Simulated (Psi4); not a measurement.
## Run report: TiNH$_{3}$OF$_{2}$, single-point calculation

- system: TiNH$_{3}$OF$_{2}$, SMILES [NH2][Ti]([OH])([F])[F]
- method: r2SCAN/cc-pVDZ, RKS (Psi4 1.11)

The geometry comes from this level: PBE0-D4/def2-TZVP.

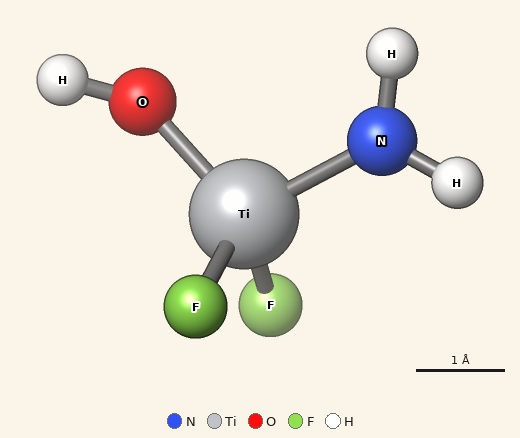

Figure 1. The structure (ball-and-stick view, seen at a tilt). Sticks mark near contacts. Bond lengths as drawn: F–Ti 1.77 Å, H–N 1.01 Å, H–O 0.96 Å, N–Ti 1.86 Å and O–Ti 1.77 Å.

The input (calc.py):
```python
import psi4

psi4.set_memory(1600000000)
psi4.set_num_threads(1)
psi4.set_output_file('run.log', False)

molecule = psi4.geometry("""
0 1
N     -0.483100     1.297900    -0.171700
Ti     0.433300    -0.323200    -0.205900
O     -0.549300    -1.476600     0.712200
F      0.686600    -0.822500    -1.882200
F      2.042700    -0.120400     0.492100
H     -0.189000     2.132800    -0.659500
H     -1.352300     1.451300     0.318900
H     -0.497100    -2.196200     1.340400
units angstrom
symmetry c1
""")

psi4.set_options({
    'basis': 'cc-pVDZ',
    'scf_type': 'df',
    'scf_initial_accelerator': 'none',
})

energy_value = psi4.energy("r2scan", molecule=molecule)
print(f'r2scan energy: {energy_value:.10f} Eh')
```

Command:
```bash
python calc.py
```

Output:
```
h
    h
    h

    -----------------------------------------------------------------------

    Memory:     1.5 GiB
    Threads:    1
                ecpint, einsums, f̶o̶r̶t̶e̶, gauxc, gcp, g̶d̶m̶a̶, geometric, g̶p̶u̶_̶d̶f̶c̶c̶,
                i̶n̶t̶e̶g̶r̶a̶t̶o̶r̶x̶x̶, i̶p̶i̶, libefp, m̶d̶i̶, m̶p̶2̶d̶, m̶r̶c̶c̶, ooo,
                o̶p̶e̶n̶f̶e̶r̶m̶i̶o̶n̶p̶s̶i̶4̶, pcmsolver, p̶s̶i̶4̶f̶o̶c̶k̶c̶i̶, p̶s̶i̶x̶a̶s̶,
                p̶y̶e̶i̶n̶s̶u̶m̶s̶, r̶e̶s̶p̶, s̶i̶m̶i̶n̶t̶, s̶n̶s̶m̶p̶2̶,
                v̶2̶r̶d̶m̶_̶c̶a̶s̶s̶c̶f̶

   => Loading Basis Set <=

    Name: CC-PVDZ
    Role: ORBITAL
    Keyword: BASIS

         ---------------------------------------------------------
                                   SCF
                              RKS Reference
                        1 Threads,   1525 MiB Core
         ---------------------------------------------------------

  ==> Geometry <==

    Molecular point group: c1
    Full point group: C1

    Geometry (in Angstrom), charge = 0, multiplicity = 1:

       Center              X                  Y                   Z               Mass
    ------------   -----------------  -----------------  -----------------  -----------------
         N           -0.945608992067     1.612738216388     0.049264315748    14.003074004430
         TI          -0.029208992067    -0.008361783612     0.015064315748    47.947941980000
         O           -1.011808992067    -1.161761783612     0.933164315748    15.994914619570
         F            0.224091007933    -0.507661783612    -1.661235684252    18.998403162730
         F            1.580191007933     0.194438216388     0.713064315748    18.998403162730
         H           -0.651508992067     2.447638216388    -0.438535684252     1.007825032230
         H           -1.814808992067     1.766138216388     0.539864315748     1.007825032230
         H           -0.959608992067    -1.881361783612     1.561364315748     1.007825032230

  Running in c1 symmetry.

  Rotational constants: A =      0.11036  B =      0.10574  C =      0.10368 [cm^-1]
  Rotational constants: A =   3308.42349  B =   3170.06478  C =   3108.11976 [MHz]
  Nuclear repulsion =  326.053706054759175

  Charge       = 0
  Multiplicity = 1
  Electrons    = 58
  Nalpha       = 29
  Nbeta        = 29

  ==> Algorithm <==

  SCF Algorithm Type is DF.
  DIIS enabled.
  MOM disabled.
  Fractional occupation disabled.
  Guess Type is SAD.
  Energy threshold   = 1.00e-06
  Density threshold  = 1.00e-06
  Integral threshold = 1.00e-12

  ==> Primary Basis <==

  Basis Set: CC-PVDZ
    Blend: CC-PVDZ
    Number of shells: 48
    Number of basis functions: 114
    Number of Cartesian functions: 124
    Spherical Harmonics?: true
    Max angular momentum: 3

  ==> DFT Potential <==

   => LibXC <=

    Version 7.1.2

   => Composite Functional: R2SCAN <=

    r2SCAN Meta-GGA XC Functional  (0.1021/acs.jpclett.0c02405)

    Deriv               =              1
    GGA                 =           TRUE
    Meta                =           TRUE

    Exchange Hybrid     =          FALSE
    MP2 Hybrid          =          FALSE

   => Exchange Functionals <=

    1.0000   XC_MGGA_X_R2SCAN

   => Correlation Functionals <=

    1.0000   XC_MGGA_C_R2SCAN

   => LibXC Density Thresholds  <==

    XC_MGGA_C_R2SCAN:  1.00E-15
    XC_MGGA_X_R2SCAN:  1.00E-11

   => Molecular Quadrature <=

    Radial Scheme          =       TREUTLER
    Pruning Scheme         =           NONE
    Nuclear Scheme         =       TREUTLER

    Blocking Scheme        =         OCTREE
    BS radius alpha        =              1
    Pruning alpha          =              1
    Radial Points          =             75
    Spherical Points       =            302
    Total Points           =         174578
    Total Blocks           =           1375
    Max Points             =            256
    Max Functions          =            114
    Weights Tolerance      =       1.00E-15

   => Loading Basis Set <=

    Name: (CC-PVDZ AUX)
    Role: JKFIT
    Keyword: DF_BASIS_SCF

  ==> Integral Setup <==

  DFHelper Memory: AOs need 0.066 GiB; user supplied 0.066 GiB.
  SCF_SUBTYPE=INCORE selected. In-core MEM_DF algorithm will be used.
  Using in-core AOs.

  ==> MemDFJK: Density-Fitted J/K Matrices <==

    J tasked:                   Yes
    K tasked:                    No
    wK tasked:                   No
    Memory [MiB]:                67
    Algorithm:                 Core
    Schwarz Cutoff:           1E-12
    Mask sparsity (%):       0.0462
    Fitting Condition:        1E-10

   => Auxiliary Basis Set <=

  Basis Set: (CC-PVDZ AUX)
    Blend: CC-PVDZ-JKFIT + DEF2-UNIVERSAL-JKFIT
    Number of shells: 181
    Number of basis functions: 613
    Number of Cartesian functions: 776
    Spherical Harmonics?: true
    Max angular momentum: 6

  Cached 50.0% of DFT collocation blocks in 0.576 [GiB].

  Minimum eigenvalue in the overlap matrix is 8.4569452937E-05.
  Reciprocal condition number of the overlap matrix is 1.6048236225E-05.
    Using symmetric orthogonalization.

  ==> Pre-Iterations <==

  SCF Guess: Superposition of Atomic Densities via on-the-fly atomic UHF (no occupation information).

   -------------------------
    Irrep   Nso     Nmo
   -------------------------
     A        114     114
   -------------------------
    Total     114     114
   -------------------------

  ==> Iterations <==

                           Total Energy        Delta E     RMS |[F,P]|

   @DF-RKS iter SAD: -1179.75050827598648   -1.17975e+03   0.00000e+00
   @DF-RKS iter   1: -1180.44211346420707   -6.91605e-01   1.10755e-02 DIIS
   @DF-RKS iter   2: -1169.49430152045488    1.09478e+01   4.72942e-02 DIIS
   @DF-RKS iter   3: -1180.60171710916893   -1.11074e+01   8.80567e-03 DIIS
   @DF-RKS iter   4: -1180.93103997827666   -3.29323e-01   4.82129e-03 DIIS
   @DF-RKS iter   5: -1181.03872198462000   -1.07682e-01   1.66106e-03 DIIS
   @DF-RKS iter   6: -1181.05441937782962   -1.56974e-02   5.19053e-04 DIIS
   @DF-RKS iter   7: -1181.05585509882212   -1.43572e-03   1.17223e-04 DIIS
   @DF-RKS iter   8: -1181.05590014849508   -4.50497e-05   7.14547e-05 DIIS
   @DF-RKS iter   9: -1181.05592798529506   -2.78368e-05   1.16809e-05 DIIS
   @DF-RKS iter  10: -1181.05592872266197   -7.37367e-07   2.12299e-06 DIIS
   @DF-RKS iter  11: -1181.05592874689910   -2.42371e-08   7.73222e-07 DIIS
  Energy and wave function converged.

  ==> Post-Iterations <==

   Electrons on quadrature grid:
      Ntotal   =   57.9999578767 ; deviation = -4.212e-05

    Orbital Energies [Eh]
    ---------------------

    Doubly Occupied:

       1A   -178.513755     2A    -24.484861     3A    -24.480902
       4A    -19.830781     5A    -18.994017     6A    -16.528200
       7A    -16.526489     8A    -16.525730     9A    -14.170011
      10A     -2.370358    11A     -1.498796    12A     -1.495049
      13A     -1.485307    14A     -1.093428    15A     -1.086284
      16A     -0.957345    17A     -0.804411    18A     -0.487018
      19A     -0.466052    20A     -0.400775    21A     -0.393938
      22A     -0.381136    23A     -0.376687    24A     -0.376226
      25A     -0.357477    26A     -0.352961    27A     -0.328136
      28A     -0.316577    29A     -0.251232

    Virtual:

      30A     -0.106702    31A     -0.090783    32A     -0.064203
      33A     -0.052977    34A     -0.043524    35A     -0.005012
      36A      0.026960    37A      0.046066    38A      0.052906
      39A      0.114437    40A      0.130912    41A      0.141594
      42A      0.144490    43A      0.156629    44A      0.157745
      45A      0.169385    46A      0.183000    47A      0.192190
      48A      0.255064    49A      0.277244    50A      0.308165
      51A      0.573950    52A      0.579990    53A      0.613591
      54A      0.652935    55A      0.676839    56A      0.693828
      57A      0.715532    58A      0.724506    59A      0.747474
      60A      0.831915    61A      0.865118    62A      0.900299
      63A      0.919253    64A      0.977902    65A      0.991800
      66A      1.025692    67A      1.057465    68A      1.070680
      69A      1.111522    70A      1.153909    71A      1.234791
      72A      1.263244    73A      1.305547    74A      1.396430
      75A      1.425124    76A      1.432260    77A      1.448965
      78A      1.459576    79A      1.478356    80A      1.509362
      81A      1.547339    82A      1.609362    83A      1.619438
      84A      1.654023    85A      1.675530    86A      1.749475
      87A      1.824467    88A      1.902853    89A      2.084347
      90A      2.163864    91A      2.252970    92A      2.289593
      93A      2.342396    94A      2.404792    95A      2.560604
      96A      2.650437    97A      2.686490    98A      2.746045
      99A      2.792252   100A      2.905550   101A      3.002259
     102A      3.023507   103A      3.066130   104A      3.579178
     105A      3.581095   106A      3.591678   107A      3.611825
     108A      3.684737   109A      3.707653   110A      3.737624
     111A      3.746559   112A      3.806232   113A      3.834549
     114A      3.978600

    Final Occupation by Irrep:
              A
    DOCC [    29 ]
    NA   [    29 ]
    NB   [    29 ]

  @DF-RKS Final Energy: -1181.05592874689910

   => Energetics <=

    Nuclear Repulsion Energy =            326.0537060547591750
    One-Electron Energy =               -2272.9345930741601478
    Two-Electron Energy =                 845.3383375607063499
    DFT Exchange-Correlation Energy =     -79.5133792882045185
    Empirical Dispersion Energy =           0.0000000000000000
    VV10 Nonlocal Energy =                  0.0000000000000000
    Total Energy =                      -1181.0559287468990988

Computation Completed

Properties will be evaluated at   0.000000,   0.000000,   0.000000 [a0]

Properties computed using the SCF density matrix

 Multipole Moments:

 ------------------------------------------------------------------------------------
     Multipole            Electronic (a.u.)      Nuclear  (a.u.)        Total (a.u.)
 ------------------------------------------------------------------------------------

 L = 1.  Multiply by 2.5417464519 to convert [e a0] to [Debye]
 Dipole X            :          4.0427689           -4.8069370           -0.7641682
 Dipole Y            :         -2.3152019            2.5029735            0.1877716
 Dipole Z            :         -1.7192514            2.4013323            0.6820808
 Magnitude           :                                                    1.0413671

 ------------------------------------------------------------------------------------

	total time  =         22 seconds =       0.37 minutes
```

Standard output:
```
r2scan energy: -1181.0559287469 Eh
```

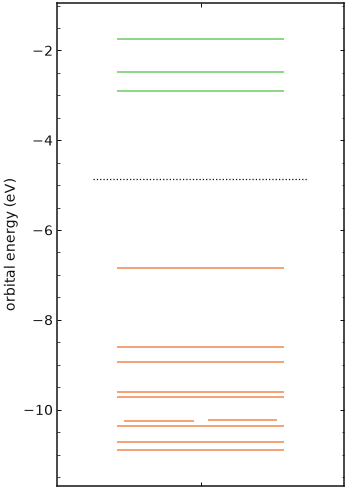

Figure 2. Orbital energies near the frontier; the dotted line parts filled from empty levels, and levels within 0.02 eV of each other stand side by side. Highest filled −6.84 eV, lowest empty −2.90 eV, 3.94 eV apart.

Results in brief:

```csv
quantity,value
outcome,converged
total energy,−1181.055929 hartree
basis functions,114
HOMO,−6.84 eV
LUMO,−2.90 eV
dipole moment,2.65 D
hardware,"1 thread of Intel Xeon (Sapphire Rapids), 16 GiB of memory available, shared host"
wall time,23 s
peak memory,1.4 GiB
```
